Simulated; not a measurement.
# Neighbours in SnI₂, shell by shell

SnI₂, cubic, space group Fm3̄m (No. 225), a = 7.690 Å. Cell and atoms were relaxed with PBEsol.

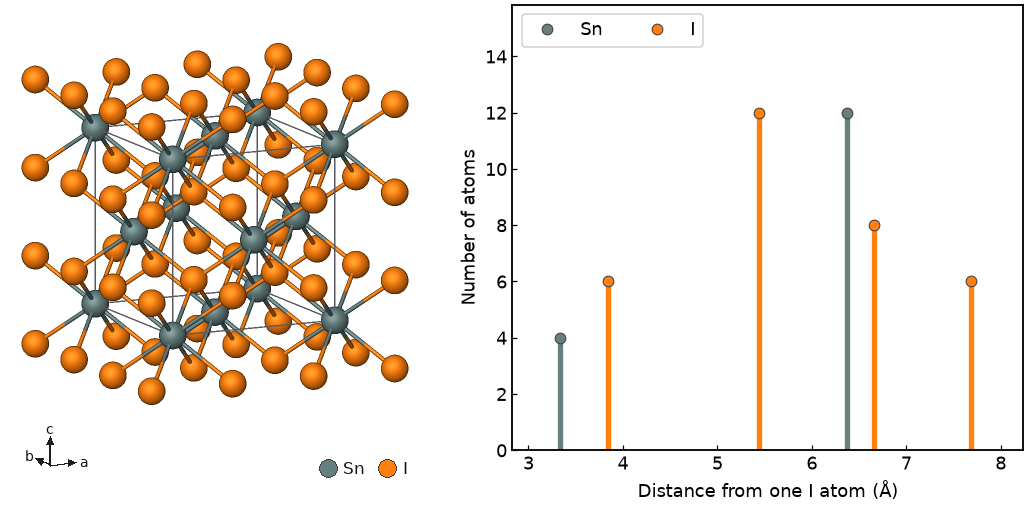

Counting outward from one I, the atoms come in shells: 4 Sn at 3.33 Å, 6 I at 3.84 Å, 12 I at 5.44 Å and 12 Sn at 6.38 Å. These are the distances at which a pair distribution function of the crystal peaks. The nearest other I atoms lie 3.84 Å away, 1.15 times as far as the first shell.

```
distance (Å)  element  atoms
       3.330       Sn      4
       3.845        I      6
       5.438        I     12
       6.376       Sn     12
       6.660        I      8
       7.690        I      6
```

This arrangement was built for the calculation; it isn't taken from a measured crystal.

Cost of the run (cell relaxation, PBEsol, SnI2, 3 atoms, k-mesh 6×6×6, cutoff 420 eV): 4.4 s of wall time on 2 threads of Arm Neoverse V2, shared host.
